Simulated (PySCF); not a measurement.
**NMR shielding calculation of CH9GeNOSi2**

The run: NMR shielding calculation of CH9GeNOSi2. Method and program: GIAO PBE0/pcSseg-1 NMR shielding, non-relativistic, gas phase (PySCF 2.14.0).

The geometry comes from this level: GFN1-xTB. Figures and captions count atoms from 1; the log counts them from 0 in places.

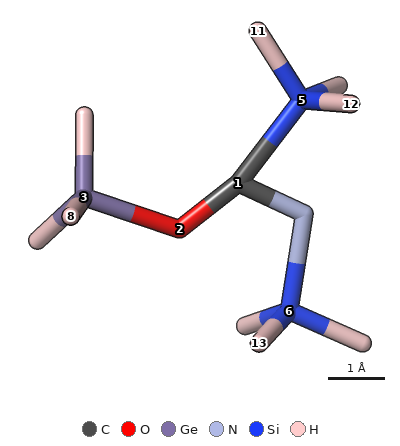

Fig. 1: The structure (stick view, seen on its broad side; atoms are numbered from 1 in the order of the input). Sticks mark near contacts. Bond lengths as drawn: C–N 1.32 Å, C–O 1.34 Å, C–Si 1.87 Å, Ge–H 1.48 Å, Ge–O 1.84 Å, H–Si 1.45 to 1.49 Å and N–Si 1.77 Å.

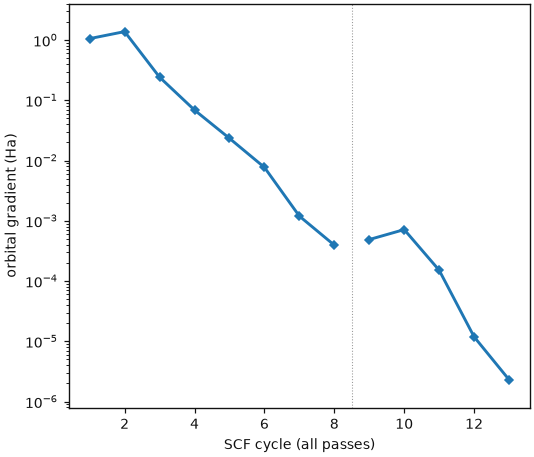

Fig. 2: Convergence of the self-consistent field: orbital gradient against the SCF cycle. The dotted line marks the change from a coarse to the final integration grid. The first 8 cycles use a coarse grid, the final grid takes over at cycle 9, and the field converges after 13 cycles in all.

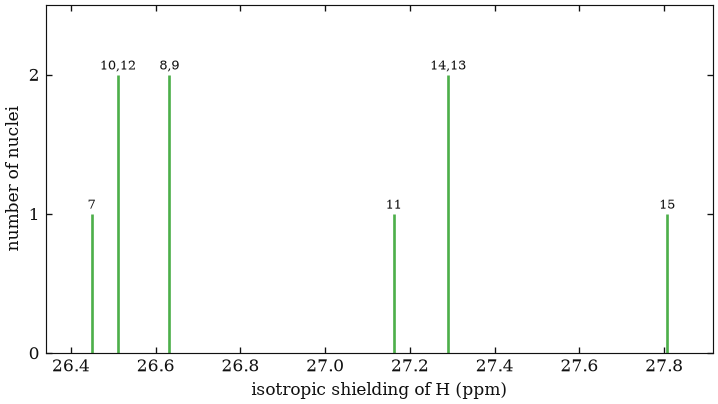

Fig. 3: Isotropic shieldings of the hydrogen nuclei in this fixed geometry, labelled by atom number; shielding grows to the right, so chemical shift grows to the left. The least shielded is H7 (26.4 ppm), the most shielded H15 (27.8 ppm).

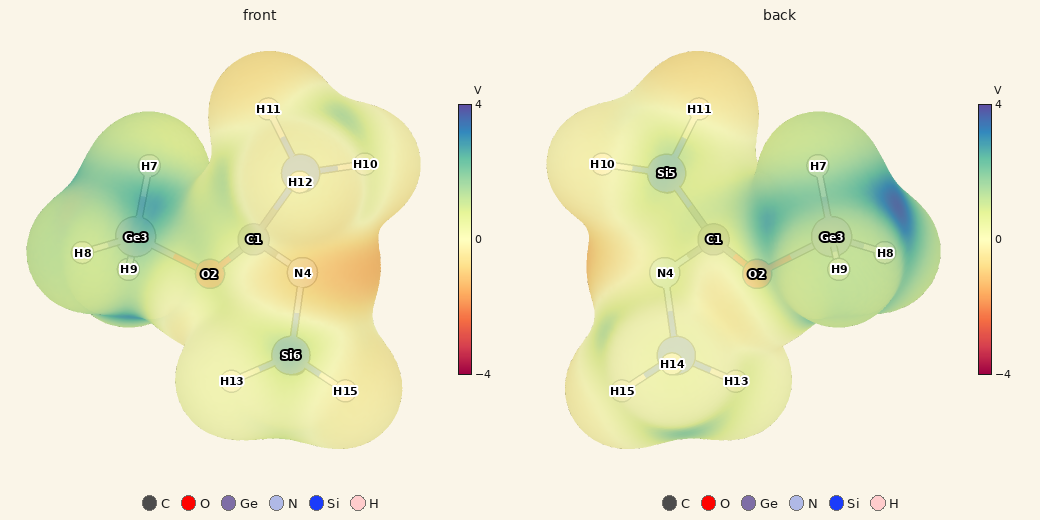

Fig. 4: The molecular electrostatic potential painted on the density surface at 0.004 e/bohr³, seen at a tilt and from behind; the colour scale runs from red (negative) to blue (positive).

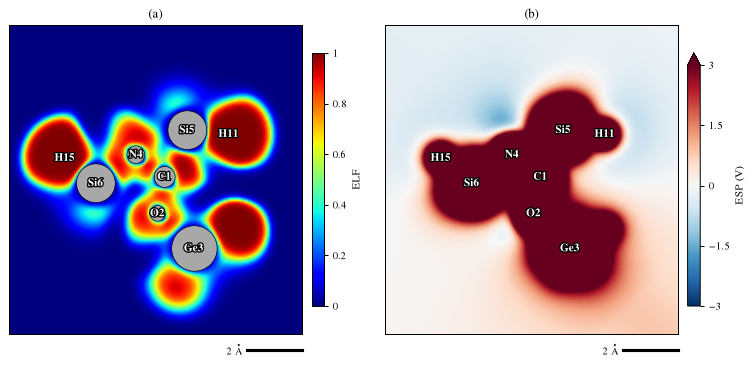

Fig. 5: (a) electron localisation function; (b) molecular electrostatic potential on the plane of atoms C1, Si5 and H11. Grey discs, where drawn, cover atomic cores. The plane passes through C, O, Ge, N, Si and H nuclei. Ge–O (1.84 Å): the ELF peaks at about 0.90 in the valence shell of O, 0.6 Å from its nucleus, and is about 0.35 at the midpoint. C–Si (1.87 Å): the ELF peaks at about 0.85 between the atoms (a shared electron pair).

These pictures come from the run below.

**Input file**
```
{"job": {"kind": "nmr", "xc": "PBE0", "basis": "pcSseg-1"}, "charge": 0, "multiplicity": 1}
C      0.084112     0.322441     0.234198
O     -0.638769    -0.507315    -0.535198
Ge    -2.479510    -0.538313    -0.490302
N      1.393095     0.183514     0.178832
Si     0.660655     1.650813     1.424779
Si     1.720313    -1.140618    -0.953168
H     -2.892123     0.778814     0.048740
H     -2.843142    -1.669620     0.395749
H     -2.852986    -0.759634    -1.904912
H      1.412411     2.689527     0.753118
H     -0.505798     2.379424     1.993802
H      1.303389     1.080223     2.590109
H      1.191411    -2.392226    -0.446980
H      1.278776    -0.805724    -2.292411
H      3.168167    -1.271307    -0.996355
```

The first line tells a small driver script what to run in PySCF; the rest is the geometry in Å.

Run as:
```bash
OMP_NUM_THREADS=1 python <driver script> task.json out
```

**Log**
```
coarse grid: 57968 points
cycle   1  E = -2828.3545257741  dE = -6.395e-02  |g| = 1.057e+00  |ddm| = 3.677e+00
cycle   2  E = -2828.1916006713  dE =  1.629e-01  |g| = 1.381e+00  |ddm| = 1.310e+00
cycle   3  E = -2828.4584654935  dE = -2.669e-01  |g| = 2.421e-01  |ddm| = 9.291e-01
cycle   4  E = -2828.4691046645  dE = -1.064e-02  |g| = 6.888e-02  |ddm| = 1.865e-01
cycle   5  E = -2828.4695822140  dE = -4.775e-04  |g| = 2.339e-02  |ddm| = 4.898e-02
cycle   6  E = -2828.4696846990  dE = -1.025e-04  |g| = 7.712e-03  |ddm| = 2.117e-02
cycle   7  E = -2828.4696958207  dE = -1.112e-05  |g| = 1.197e-03  |ddm| = 6.174e-03
cycle   8  E = -2828.4696961433  dE = -3.226e-07  |g| = 3.947e-04  |ddm| = 1.678e-03
final grid: 118648 points
cycle   9  E = -2828.4696737393  dE =  1.323e-09  |g| = 4.889e-04  |ddm| = 1.313e-03
cycle  10  E = -2828.4696736790  dE =  6.032e-08  |g| = 7.154e-04  |ddm| = 1.105e-03
cycle  11  E = -2828.4696737916  dE = -1.127e-07  |g| = 1.513e-04  |ddm| = 6.552e-04
cycle  12  E = -2828.4696737965  dE = -4.899e-09  |g| = 1.187e-05  |ddm| = 1.174e-04
cycle  13  E = -2828.4696737966  dE = -2.683e-11  |g| = 2.307e-06  |ddm| = 1.238e-05
converged SCF energy = -2828.4696737966

GIAO shielding tensors (ppm)
atom      isotropic    diamagn.    paramagn.     s11        s22        s33       span
  0 C      -38.534     254.052    -292.586   -205.291    -14.489    104.177    309.468
  1 O      106.630     410.411    -303.781    -75.847    170.717    225.021    300.868
  2 Ge    1381.040    2755.910   -1374.870   1265.577   1277.034   1600.509    334.932
  3 N      -63.478     334.679    -398.157   -252.311   -105.130    167.006    419.317
  4 Si     480.645     876.846    -396.202    398.517    508.305    535.112    136.596
  5 Si     434.015     880.684    -446.669    410.604    411.338    480.104     69.500
  6 H       26.449      28.819      -2.370     19.853     22.757     36.736     16.883
  7 H       26.613      29.007      -2.394     19.838     22.395     37.607     17.768
  8 H       26.651      28.968      -2.317     19.878     22.536     37.540     17.662
  9 H       26.505      28.573      -2.068     22.934     25.854     30.729      7.794
 10 H       27.162      28.474      -1.313     22.830     26.564     32.091      9.261
 11 H       26.516      28.649      -2.133     23.006     25.821     30.721      7.715
 12 H       27.297      30.748      -3.451     23.562     26.854     31.475      7.912
 13 H       27.283      30.689      -3.407     23.561     26.774     31.513      7.952
 14 H       27.807      29.585      -1.778     24.477     26.273     32.671      8.193
```

**Summary**

| quantity | value |
| --- | --- |
| outcome | converged |
| total energy | −2828.469674 hartree |
| HOMO | −7.19 eV |
| LUMO | −1.01 eV |
| dipole moment | 4.42 D |
| isotropic shielding, C | −38.5 ppm |
| isotropic shielding, O | 106.6 ppm |
| isotropic shielding, Ge | 1381.0 ppm |
| isotropic shielding, N | −63.5 ppm |
| isotropic shielding, Si | 434.0 to 480.6 ppm |
| hardware | 1 CPU thread, shared host |
| wall time | 65 s |
| peak memory | 0.78 GiB |

**Notes**

Spin–orbit coupling is left out, which matters for the heavy atoms.

Hardware: one thread of Intel Xeon Platinum 8259CL. The machine was shared with other jobs.
